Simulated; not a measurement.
# NdAs3Pb2: a trial structure relaxed, part 2 of 3

Where does this trial cell of NdAs3Pb2 go when cell and atoms are let free?

DFT PBE, scalar-relativistic, plane waves, PAW; 4f electrons in the core of a trivalent norm-conserving potential. Earlier steps stand in the parts before.

## (3) Rough relaxation on the coarse mesh

input.yaml reads:

```yaml
crystal:
  lattice:
    - [4.93461256, 0.0, 0.0]
    - [-2.46730628, 4.27349984, 0.0]
    - [0.0, 0.0, 7.86651808]
  atoms:
    - { symbol: Nd, position: [0.0, 0.0, 0.0] }
    - { symbol: As, position: [0.33333333, 0.66666667, 0.0] }
    - { symbol: As, position: [0.66666667, 0.33333333, 0.0] }
    - { symbol: As, position: [0.0, 0.0, 0.5] }
    - { symbol: Pb, position: [0.33333333, 0.66666667, 0.5] }
    - { symbol: Pb, position: [0.66666667, 0.33333333, 0.5] }
basis:
  ecutwfc: 660
kpoints:
  mp_grid: { grid: [6, 6, 2] }
hamiltonian:
  xc: pbe
  pseudopotentials:
    kind: paw
    paw: { Nd: "pseudopotentials/pbe/nc/lanthanide_3plus/Nd.nc.paw" }
scf:
  occupations: { method: gaussian, width: 0.1 }
  lower_state_search: "off"
output:
  forces: true
  stress: true
  eigenvalues: true
relax:
  adjacent_minimum: "off"
  f_tol: 0.04
  max_steps: 70
  cell: { stress_tol: 0.4 }
```

Command:

```console
$ dft run input.yaml --threads 1 --pin off --max-ram 2560MiB --backend cpu --events-out ev --progress --plain --runs-dir out
```

Log:

```text
Warning: RAYON_NUM_THREADS=1 ignored (pool sized by the plan → 1); use --threads N
Nd: read from a norm-conserving record beside PAW files; such a site has no one-centre terms, and under a hybrid no exact exchange with its core (scaled_semilocal), whatever hamiltonian.pseudopotentials.frozen_core_exchange says
Engine: dft, aarch64-unknown-linux-gnu
Pseudopotentials: kind: paw
Pseudopotential: Nd, nc, valence charge 11, recommended cutoff 653.07327 eV (normal), <dir>
Pseudopotential: As, paw, valence charge 15, recommended cutoff 420 eV (normal), As.paw
Pseudopotential: Pb, paw, valence charge 14, recommended cutoff 420 eV (normal), Pb.paw
Functional definition: PBE
  parameter kappa = 0.804
  parameter beta = 0.06672455060314922
  exchange = pbe_x(kappa = kappa, mu = beta*pi^2/3)
  correlation = pbe_c(beta = beta)
Crystal: 6 atoms, lattice volume = 165.890 Å³
Basis set: ecut = 660 eV, 6411 PW (Γ), exchange–correlation on 90×90×144 points (8 copies of the dense FFT grid, shifted against one another)
Bands: 51, of which v1, the nominal top of the filled ones, is band 42 counted from 1 (41 counted from 0)
Symmetry: 24 space group operations
Space group: P6/mmm (ITA 191), of the structure as read, at distance tolerance 5.5e-5 Å
k-points: 14 of 72
Non-local potential: Nd, projectors of the file, l = 0: 2, l = 1: 2, l = 2: 2, l = 3: 1
Non-local potential: As, projectors of the file, l = 0: 2, l = 1: 2, l = 2: 3, l = 3: 1
Non-local potential: Pb, projectors of the file, l = 0: 2, l = 1: 2, l = 2: 2, l = 3: 2
PAW form: soft (Blöchl's): semilocal exchange-correlation on the pseudo side does not see the compensation charge
PAW one-centre angular grid: As, 590 points (default); XC on 64 Gauss nodes
PAW one-centre angular grid: Pb, 590 points (default); XC on 64 Gauss nodes
Initial density: superposition of atomic densities (chi_scale 0.1, normalization cell, long waves kept (reshape's long-wave potential 0.15 eV rms))
Initial wavefunctions: pseudopotential atomic-orbital guess
Functional: x = pbe(κ = 0.804, μ = 0.2195149727645171), c = pbe(β = 0.06672455060314922)
SCF iter   1: F=—  HF=-39430.231146 eV  |F-HF|=—  |Δ(HF+E_count)|=         —  Δρ=7.26e-2  dr2=8.71e1  ethr=3.10e-3  ⟨swp⟩=8.4  Hψ=2906  notcnv=0
preconditioner: auto → Kerker (q_TF=auto, 2.436 Å⁻¹)  [metal: Δε(μ)=0.068 eV  Ē_g=11.110 eV  σ=0.100 eV  W_gap=0.35  n_scr=36 (ndim 8)  ℏωp=19.6 eV  f_vac=0.000  D(μ)=6.54/eV (n_scr^D=54)]
SCF iter   2: F=—  HF=-39422.970842 eV  |F-HF|=—  |Δ(HF+E_count)|=    7.26e0  Δρ=4.41e-2  dr2=3.60e1  ethr=3.10e-3  ⟨swp⟩=3.6  Hψ=1355  notcnv=0  defer=37
SCF iter   3: F=—  HF=-39419.278412 eV  |F-HF|=—  |Δ(HF+E_count)|=    3.69e0  Δρ=1.98e-2  dr2=1.18e0  ethr=3.10e-3  ⟨swp⟩=4.8  Hψ=1644  notcnv=0  defer=30
SCF iter   4: F=—  HF=-39419.043451 eV  |F-HF|=—  |Δ(HF+E_count)|=   2.35e-1  Δρ=9.53e-3  dr2=2.85e-1  ethr=1.40e-3  ⟨swp⟩=2.8  Hψ=1520  notcnv=0  defer=28
SCF iter   5: F=—  HF=-39419.015351 eV  |F-HF|=—  |Δ(HF+E_count)|=   2.81e-2  Δρ=2.88e-3  dr2=2.64e-2  ethr=3.39e-4  ⟨swp⟩=2.4  Hψ=1469  notcnv=0  defer=28
SCF iter   6: F=—  HF=-39418.999790 eV  |F-HF|=—  |Δ(HF+E_count)|=   1.56e-2  Δρ=1.73e-3  dr2=2.17e-2  ethr=3.14e-5  ⟨swp⟩=2.0  Hψ=1288  notcnv=0  defer=28
SCF iter   7: F=—  HF=-39418.997975 eV  |F-HF|=—  |Δ(HF+E_count)|=   1.81e-3  Δρ=5.66e-4  dr2=2.07e-3  ethr=2.58e-5  ⟨swp⟩=2.0  Hψ=744  notcnv=0  defer=28
SCF iter   8: F=—  HF=-39418.997851 eV  |F-HF|=—  |Δ(HF+E_count)|=   1.24e-4  Δρ=1.73e-4  dr2=8.55e-5  ethr=2.46e-6  ⟨swp⟩=2.0  Hψ=896  notcnv=0  defer=28
SCF iter   9: F=—  HF=-39418.997921 eV  |F-HF|=—  |Δ(HF+E_count)|=   7.00e-5  Δρ=7.57e-5  dr2=1.55e-5  ethr=1.02e-7  ⟨swp⟩=2.0  Hψ=1276  notcnv=0  defer=28
SCF iter  10: F=—  HF=-39418.997918 eV  |F-HF|=—  |Δ(HF+E_count)|=   2.84e-6  Δρ=3.89e-5  dr2=3.29e-6  ethr=1.84e-8  ⟨swp⟩=2.0  Hψ=1265  notcnv=0  defer=28
SCF iter  11: F=—  HF=-39418.997918 eV  |F-HF|=—  |Δ(HF+E_count)|=   5.80e-7  Δρ=1.43e-5  dr2=6.39e-7  ethr=3.91e-9  ⟨swp⟩=2.0  Hψ=1254  notcnv=0  defer=28
SCF iter  12: F=-39418.997918 eV  HF=-39418.997918 eV  |F-HF|=7.13e-10  |Δ(HF+E_count)|=   4.45e-8  Δρ=4.78e-6  dr2=8.68e-8  ethr=1.19e-10  ⟨swp⟩=12.4  Hψ=4202  notcnv=0
SCF 1 converged in 12 iterations: F = -39418.997918 eV  dr2 = 8.68e-8
relax step   1: F+E_penalty+E_count = -39418.99791789 eV  Δ(F+E_penalty+E_count) = +0.000e0 eV  max|allowed force component| = 5.474e-17 eV/Å  Δτ_max = 0.0000 Å  P = +13.270 GPa  Ω = 165.890 Å³  (12 SCF iters, dr2 threshold 1.00e-7 eV, accepted)
Crystal: 6 atoms, lattice volume = 179.803 Å³
Basis set: ecut = 660 eV, 6921 PW (Γ), exchange–correlation on 90×90×144 points (8 copies of the dense FFT grid, shifted against one another)
Initial density: handed on by an earlier stage of this run
Initial wavefunctions: those handed on with the density
iter 1 solved again at ethr=5.85e-4 eV; its pass at ethr=3.10e-3 eV (dr2=4.91e-1 eV) is discarded
SCF iter   1: F=—  HF=-39420.660725 eV  |F-HF|=—  |Δ(HF+E_count)|=         —  Δρ=6.76e-3  dr2=4.91e-1  ethr=5.85e-4  ⟨swp⟩=1.1  Hψ=4427  notcnv=0
preconditioner: auto → Kerker (q_TF=auto, 2.403 Å⁻¹)  [metal: Δε(μ)=0.047 eV  Ē_g=13.619 eV  σ=0.100 eV  W_gap=0.26  n_scr=34 (ndim 8)  ℏωp=20.0 eV  f_vac=0.000  D(μ)=5.34/eV (n_scr^D=34)]
SCF iter   2: F=—  HF=-39420.608782 eV  |F-HF|=—  |Δ(HF+E_count)|=   5.19e-2  Δρ=3.92e-3  dr2=1.75e-1  ethr=5.85e-4  ⟨swp⟩=1.0  Hψ=714  notcnv=0
SCF iter   3: F=—  HF=-39420.577300 eV  |F-HF|=—  |Δ(HF+E_count)|=   3.15e-2  Δρ=1.34e-3  dr2=1.99e-2  ethr=2.08e-4  ⟨swp⟩=1.8  Hψ=752  notcnv=0
SCF iter   4: F=—  HF=-39420.573216 eV  |F-HF|=—  |Δ(HF+E_count)|=   4.08e-3  Δρ=7.51e-4  dr2=4.08e-3  ethr=2.37e-5  ⟨swp⟩=2.0  Hψ=1204  notcnv=0  defer=4
SCF iter   5: F=—  HF=-39420.572935 eV  |F-HF|=—  |Δ(HF+E_count)|=   2.81e-4  Δρ=4.16e-4  dr2=6.73e-4  ethr=4.85e-6  ⟨swp⟩=2.0  Hψ=1047  notcnv=0  defer=4
SCF iter   6: F=—  HF=-39420.572811 eV  |F-HF|=—  |Δ(HF+E_count)|=   1.24e-4  Δρ=1.24e-4  dr2=4.03e-5  ethr=8.02e-7  ⟨swp⟩=2.0  Hψ=849  notcnv=0  defer=4
SCF iter   7: F=—  HF=-39420.572890 eV  |F-HF|=—  |Δ(HF+E_count)|=   7.84e-5  Δρ=4.05e-5  dr2=4.25e-6  ethr=4.80e-8  ⟨swp⟩=2.0  Hψ=1193  notcnv=0  defer=4
SCF iter   8: F=—  HF=-39420.572891 eV  |F-HF|=—  |Δ(HF+E_count)|=   1.68e-6  Δρ=1.24e-5  dr2=8.07e-7  ethr=5.06e-9  ⟨swp⟩=2.0  Hψ=1259  notcnv=0  defer=4
SCF iter   9: F=-39420.572891 eV  HF=-39420.572891 eV  |F-HF|=9.06e-8  |Δ(HF+E_count)|=   2.79e-7  Δρ=6.58e-6  dr2=2.30e-7  ethr=7.14e-10  ⟨swp⟩=10.6  Hψ=3142  notcnv=0
SCF 2 converged in 9 iterations: F = -39420.572891 eV  dr2 = 2.30e-7
relax step   2: F+E_penalty+E_count = -39420.57289107 eV  Δ(F+E_penalty+E_count) = -1.575e0 eV  max|allowed force component| = 2.005e-17 eV/Å  Δτ_max = 0.0000 Å  P = +3.098 GPa  Ω = 179.803 Å³  energy of the carried Pulay correction = -1.319e-4 eV  (9 SCF iters, dr2 threshold 6.00e-7 eV, accepted)
Crystal: 6 atoms, lattice volume = 177.838 Å³
Basis set: ecut = 660 eV, 6811 PW (Γ), exchange–correlation on 90×90×144 points (8 copies of the dense FFT grid, shifted against one another)
iter 1 solved again at ethr=2.96e-5 eV; its pass at ethr=3.10e-3 eV (dr2=2.48e-2 eV) is discarded
SCF iter   1: F=—  HF=-39421.196956 eV  |F-HF|=—  |Δ(HF+E_count)|=         —  Δρ=2.65e-3  dr2=2.57e-2  ethr=2.96e-5  ⟨swp⟩=1.6  Hψ=3871  notcnv=0
preconditioner: auto → Kerker (q_TF=auto, 2.408 Å⁻¹)  [metal: Δε(μ)=0.104 eV  Ē_g=13.483 eV  σ=0.100 eV  W_gap=0.49  n_scr=40 (ndim 8)  ℏωp=20.1 eV  f_vac=0.000  D(μ)=4.20/eV (n_scr^D=22)]
SCF iter   2: F=—  HF=-39421.192550 eV  |F-HF|=—  |Δ(HF+E_count)|=   4.41e-3  Δρ=1.76e-3  dr2=1.28e-2  ethr=2.96e-5  ⟨swp⟩=1.0  Hψ=714  notcnv=0
SCF iter   3: F=—  HF=-39421.188267 eV  |F-HF|=—  |Δ(HF+E_count)|=   4.28e-3  Δρ=4.46e-4  dr2=9.73e-4  ethr=1.52e-5  ⟨swp⟩=2.0  Hψ=896  notcnv=0
SCF iter   4: F=—  HF=-39421.187992 eV  |F-HF|=—  |Δ(HF+E_count)|=   2.75e-4  Δρ=2.72e-4  dr2=3.23e-4  ethr=1.16e-6  ⟨swp⟩=2.0  Hψ=1291  notcnv=0
SCF iter   5: F=—  HF=-39421.188077 eV  |F-HF|=—  |Δ(HF+E_count)|=   8.47e-5  Δρ=8.70e-5  dr2=2.24e-5  ethr=3.84e-7  ⟨swp⟩=2.0  Hψ=1182  notcnv=0
SCF iter   6: F=—  HF=-39421.188087 eV  |F-HF|=—  |Δ(HF+E_count)|=   1.03e-5  Δρ=2.46e-5  dr2=1.60e-6  ethr=2.66e-8  ⟨swp⟩=2.0  Hψ=1102  notcnv=0
SCF iter   7: F=-39421.188089 eV  HF=-39421.188089 eV  |F-HF|=1.06e-7  |Δ(HF+E_count)|=   1.36e-6  Δρ=7.79e-6  dr2=1.40e-7  ethr=7.14e-10  ⟨swp⟩=7.4  Hψ=3243  notcnv=0
SCF 3 converged in 7 iterations: F = -39421.188089 eV  dr2 = 1.40e-7
relax step   3: F+E_penalty+E_count = -39421.18808872 eV  Δ(F+E_penalty+E_count) = -6.152e-1 eV  max|allowed force component| = 1.773e-17 eV/Å  Δτ_max = 0.0000 Å  P = +0.571 GPa  Ω = 177.838 Å³  energy of the carried Pulay correction = -1.200e-4 eV  (7 SCF iters, dr2 threshold 6.00e-7 eV, accepted)
[... 12 lines left out ...]
relax step   4: F+E_penalty+E_count = -39421.67162718 eV  Δ(F+E_penalty+E_count) = -4.835e-1 eV  max|allowed force component| = 3.701e-17 eV/Å  Δτ_max = 0.0000 Å  P = -0.388 GPa  Ω = 173.197 Å³  energy of the carried Pulay correction = -8.321e-5 eV  (7 SCF iters, dr2 threshold 6.00e-7 eV, accepted)
[... 11 lines left out ...]
relax step   5: F+E_penalty+E_count = -39422.02368540 eV  Δ(F+E_penalty+E_count) = -3.521e-1 eV  max|allowed force component| = 4.472e-17 eV/Å  Δτ_max = 0.0000 Å  P = -0.228 GPa  Ω = 167.116 Å³  energy of the carried Pulay correction = -3.128e-5 eV  (7 SCF iters, dr2 threshold 6.00e-7 eV, accepted)
[... 12 lines left out ...]
relax step   6: F+E_penalty+E_count = -39422.17144028 eV  Δ(F+E_penalty+E_count) = -1.478e-1 eV  max|allowed force component| = 3.778e-17 eV/Å  Δτ_max = 0.0000 Å  P = +0.929 GPa  Ω = 160.717 Å³  energy of the carried Pulay correction = +2.603e-5 eV  (7 SCF iters, dr2 threshold 6.00e-7 eV, accepted)
[... 11 lines left out ...]
relax step   7: F+E_penalty+E_count = -39422.17338278 eV  Δ(F+E_penalty+E_count) = -1.942e-3 eV  max|allowed force component| = 3.739e-17 eV/Å  Δτ_max = 0.0000 Å  P = -1.043 GPa  Ω = 165.724 Å³  energy of the carried Pulay correction = -2.451e-5 eV  (6 SCF iters, dr2 threshold 6.00e-7 eV, accepted)
[... 12 lines left out ...]
relax step   8: F+E_penalty+E_count = -39422.18577238 eV  Δ(F+E_penalty+E_count) = -1.239e-2 eV  max|allowed force component| = 8.172e-17 eV/Å  Δτ_max = 0.0000 Å  P = -0.019 GPa  Ω = 162.873 Å³  energy of the carried Pulay correction = +3.720e-6 eV  (6 SCF iters, dr2 threshold 6.00e-7 eV, accepted)
Basis set: ecut = 660 eV, 6259 PW (Γ), exchange–correlation on 96×96×108 points (8 copies of the dense FFT grid, shifted against one another)
Initial wavefunctions: pseudopotential atomic-orbital guess (no wavefunctions were taken with the density)
iter 1 solved again at ethr=4.16e-8 eV; its pass at ethr=3.10e-3 eV (dr2=3.49e-5 eV) is discarded
SCF iter   1: F=—  HF=-39422.187841 eV  |F-HF|=—  |Δ(HF+E_count)|=         —  Δρ=1.42e-4  dr2=2.71e-6  ethr=4.16e-8  ⟨swp⟩=4.0  Hψ=5107  notcnv=0
preconditioner: auto → Kerker (q_TF=auto, 2.443 Å⁻¹)  [metal: Δε(μ)=0.059 eV  Ē_g=13.678 eV  σ=0.100 eV  W_gap=0.31  n_scr=40 (ndim 8)  ℏωp=21.0 eV  f_vac=0.000  D(μ)=3.42/eV (n_scr^D=20)]
SCF iter   2: F=—  HF=-39422.187909 eV  |F-HF|=—  |Δ(HF+E_count)|=   6.79e-5  Δρ=7.51e-5  dr2=7.97e-7  ethr=3.23e-9  ⟨swp⟩=2.0  Hψ=1206  notcnv=0
SCF iter   3: F=—  HF=-39422.187915 eV  |F-HF|=—  |Δ(HF+E_count)|=   6.39e-6  Δρ=2.37e-6  dr2=8.96e-9  ethr=9.49e-10  ⟨swp⟩=2.0  Hψ=1298  notcnv=0
SCF iter   4: F=-39422.187915 eV  HF=-39422.187915 eV  |F-HF|=2.31e-9  |Δ(HF+E_count)|=   3.87e-9  Δρ=1.08e-6  dr2=3.71e-9  ethr=4.57e-12  ⟨swp⟩=7.3  Hψ=3056  notcnv=0
SCF 9 converged in 4 iterations: F = -39422.187915 eV  dr2 = 3.71e-9
relax step   9: F+E_penalty+E_count = -39422.18791537 eV  Δ(F+E_penalty+E_count) = -2.143e-3 eV  max|allowed force component| = 7.286e-17 eV/Å  Δτ_max = 0.0000 Å  P = +0.010 GPa  Ω = 162.873 Å³  stress off target by 6.60e-2 GPa  SCF on the basis re-selected at this cell (its energy is not comparable with the rows above)  (4 SCF iters)
basis re-selected at this cell: Δ(F+E_penalty+E_count) = -2.143e-3 eV, ΔP = +0.029 GPa vs the last step (what re-selecting the basis moved, of the pressure what is left beyond the Pulay correction that the steps carried, after the strain that the cell walked since its last selection, with what the two solves' SCF thresholds leave and, on support functions, any second-order correction that the steps lacked; it is no measure of the basis error at this ecutwfc). The dense FFT grid was sized anew with the basis: this SCF ran on 48×48×54 points, the steps before it on 45×45×72, so part of this shift can come from that change (see relax.cell in the input reference). This SCF's stress stands 6.60e-2 GPa from its target on what of the cell is left free (relax.cell.stress_tol is 4.00e-1 GPa) and its largest allowed force component is 7.29e-17 eV/Å (relax.f_tol is 4.00e-2 eV/Å): within both
SCF converged after 4 iterations
Free energy (F): -39422.187915 eV
Harris-Foulkes:  -39422.187915 eV  (|F-HF|=2.31e-9)
Internal energy: -39422.170830 eV  (E = F + TS)
E sigma→0 (E₀):  -39422.179373 eV
Entropy (-TS):   -0.017085 eV (-2.848 meV/atom)
Fermi energy:    10.266760 eV
--- Per-component energies (eV) ---
  E_band       = -854.767368
  E_kinetic    = 1123.152969
  E_local      = -7815.159983  (includes V_loc(G=0)·N_el)
  E_nonlocal   = -1260.528767
  E_hartree    = 3874.940993
  E_xc         = -932.565202
  E_vxc        = -680.909130  (∫ρ·V_xc dr)
  E_paw        = -26315.344823  (= ΣΔE_a)
  E_vpaw       = 28.796986  (= ΣTr[D̂ρ^β])
  E_aug_tail   = -0.000012  (compensation charges beyond the density's cutoff)
  E_ewald      = -8096.666007
  E_smearing   = -0.017085  (= −TS)
  E_closure    = 0.000000  (closes the sum)
  Σ components = -39422.187915   (vs F -39422.187915, Δ=0.00e0)
--- Forces (eV/Å), atoms counted from 1 ---
  atom   1  Nd    -0.00000000    -0.00000000     0.00000000
  atom   2  As    -0.00000000    -0.00000000     0.00000000
  atom   3  As     0.00000000     0.00000000    -0.00000000
  atom   4  As    -0.00000000    -0.00000000     0.00000000
  atom   5  Pb     0.00000000     0.00000000    -0.00000000
  atom   6  Pb     0.00000000    -0.00000000     0.00000000
  max |Σ_I F_I| component: 6.94e-18 eV/Å
--- Stress (GPa, compression-positive) ---
        0.048049       0.000000      -0.000000
        0.000000       0.048049      -0.000000
       -0.000000      -0.000000      -0.065988
  P = ⅓ Tr σ = 0.0100 GPa (0.100 kbar)
--- Band table (eV; the first three rows and the last of 14) ---
  k-point 0: bands = ["-27.8310", "-25.0442", "-25.0373", "-25.0256", "-25.0256", "-25.0223", "-25.0223", "-24.9926", "-24.9926", "-24.9867", "-24.9867", "-24.8800", "-24.8800", "-24.7494", "-24.7494", "-24.7138", "-8.9960", "-8.8915", "-8.8915", "-7.0406", "-6.9158", "-6.9158", "-6.9105", "-6.9105", "-6.7836", "-6.7743", "-6.7743", "-6.7665", "-6.7665", "-1.9234", "-0.2381", "1.2006", "2.5522", "4.6333", "5.8141", "6.6363", "6.6363", "7.9045", "7.9045", "8.7034", "9.3434", "9.3434", "9.8586", "11.0694", "11.0694", "11.7218", "11.7218", "13.1943", "14.8038", "15.0958", "15.2166"]
  k-point 1: bands = ["-27.8305", "-25.0441", "-25.0372", "-25.0256", "-25.0256", "-25.0223", "-25.0223", "-24.9926", "-24.9926", "-24.9867", "-24.9867", "-24.8800", "-24.8800", "-24.7494", "-24.7494", "-24.7146", "-9.0112", "-8.8911", "-8.8911", "-7.0331", "-6.9157", "-6.9157", "-6.9113", "-6.9113", "-6.7776", "-6.7741", "-6.7741", "-6.7669", "-6.7669", "-1.2709", "-1.0101", "1.3544", "2.2893", "3.8020", "6.9296", "6.9296", "7.2637", "7.7652", "7.7652", "8.6757", "8.6757", "9.1943", "10.7389", "10.7389", "11.1877", "11.5011", "13.0548", "13.0548", "13.5712", "14.4287", "15.5962"]
  k-point 2: bands = ["-27.8309", "-25.0439", "-25.0378", "-25.0257", "-25.0255", "-25.0225", "-25.0222", "-24.9934", "-24.9927", "-24.9863", "-24.9858", "-24.8800", "-24.8800", "-24.7494", "-24.7494", "-24.7138", "-8.9955", "-8.9036", "-8.8935", "-7.0352", "-6.9528", "-6.9520", "-6.9139", "-6.9044", "-6.7848", "-6.7811", "-6.7710", "-6.7322", "-6.7247", "-1.7500", "-0.1360", "0.9441", "2.3598", "4.1869", "5.9242", "6.5180", "7.0042", "7.7359", "8.2151", "8.4615", "9.6745", "9.9931", "10.0033", "10.8374", "10.9902", "11.6133", "11.9777", "13.2366", "15.0475", "15.1930", "15.5706"]
  k-point 13: bands = ["-27.8301", "-25.0412", "-25.0412", "-25.0260", "-25.0240", "-25.0240", "-25.0220", "-24.9959", "-24.9893", "-24.9893", "-24.9826", "-24.8800", "-24.8800", "-24.7494", "-24.7494", "-24.7145", "-9.0078", "-8.9220", "-8.9220", "-7.0826", "-6.9925", "-6.9925", "-6.9313", "-6.8440", "-6.8440", "-6.7561", "-6.7433", "-6.7433", "-6.5865", "0.1073", "0.1073", "0.1562", "1.1730", "1.1730", "6.3307", "7.9481", "8.7576", "8.7576", "9.1191", "9.3184", "9.3184", "9.8009", "9.8009", "11.2373", "11.2373", "12.4631", "13.2996", "13.2996", "13.8099", "13.8099", "14.2536"]
--- Relaxed structure (8 steps of the walk, 8 accepted, 1 SCFs on fresh bases) ---
  F+E_penalty+E_count = -39422.18791537 eV   max|allowed force component| = 7.286e-17 eV/Å   (the final SCF, on the basis selected at the relaxed cell)
  cell:  # Å, volume = 162.8734 Å³
    - [5.514673129540674, 0.0, 0.0]
    - [-2.757336564770337, 4.775847023749656, 0.0]
    - [0.0, 0.0, 6.184147844719503]
  atoms:
    - { symbol: Nd, position: [-3.3837612843714766e-35, -6.963447683575914e-36, 0.0] }
    - { symbol: As, position: [0.33333333333333326, 0.6666666666666665, 0.0] }
    - { symbol: As, position: [0.6666666666666666, 0.33333333333333326, 0.0] }
    - { symbol: As, position: [-2.1347949089838014e-35, -1.7760703642379008e-35, 0.5] }
    - { symbol: Pb, position: [0.33333333333333326, 0.6666666666666665, 0.5] }
    - { symbol: Pb, position: [0.6666666666666666, 0.33333333333333326, 0.5] }
```

Wall time 2.7 min (1 thread of Arm Neoverse V1, shared host); peak memory 0.56 GiB.

Step by step:

```
step  E - E(step 1) (eV/cell)  largest force component (eV/Å)  pressure (GPa)  volume (Å³)
   1                   0.0000                          0.0000           13.27       165.89
   2                  -1.5750                          0.0000            3.10       179.80
   3                  -2.1902                          0.0000            0.57       177.84
   4                  -2.6737                          0.0000           -0.39       173.20
   5                  -3.0258                          0.0000           -0.23       167.12
   6                  -3.1735                          0.0000            0.93       160.72
   7                  -3.1755                          0.0000           -1.04       165.72
   8                  -3.1879                          0.0000           -0.02       162.87
   9                  -3.1900                          0.0000            0.01       162.87
```

Step 1 is the start. Step 9 repeats the geometry before it on a plane-wave basis chosen anew for that cell, so its energy need not be comparable with the rows above.

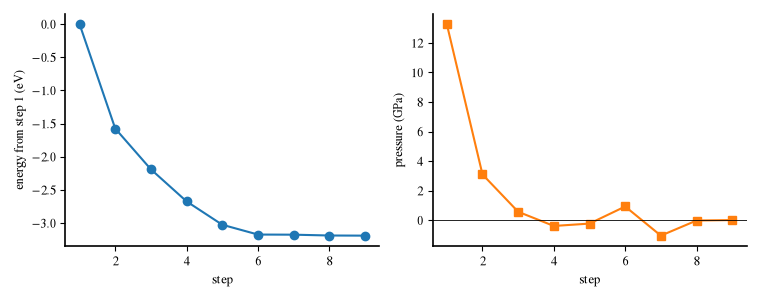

Energy and pressure along the relaxation.

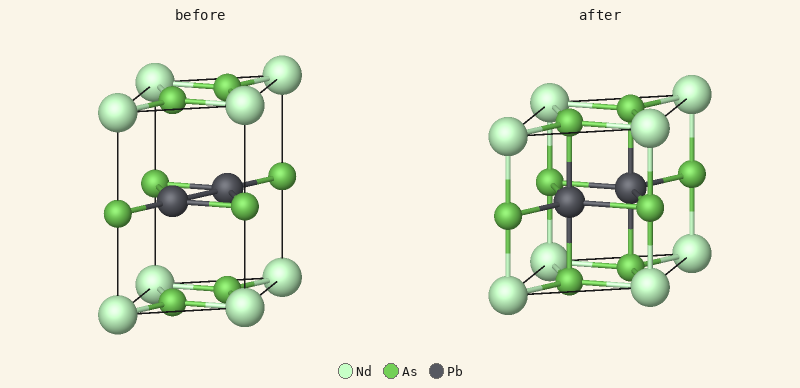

Before and after, at one scale.

|  | before | after | change |
| --- | --- | --- | --- |
| a (Å) | 4.935 | 5.515 | +11.8 % |
| b (Å) | 4.935 | 5.515 | +11.8 % |
| c (Å) | 7.867 | 6.184 | -21.4 % |
| volume (Å³/atom) | 27.65 | 27.15 | -1.8 % |
| shortest distance (Å) | 2.849 | 3.092 | +8.5 % |
| space group (0.01 Å) | P6/mmm | P6/mmm | same |

The run keeps the 24 symmetry operations of the start, so it could not have lowered the symmetry.

(Continued in part 3 of 3.)
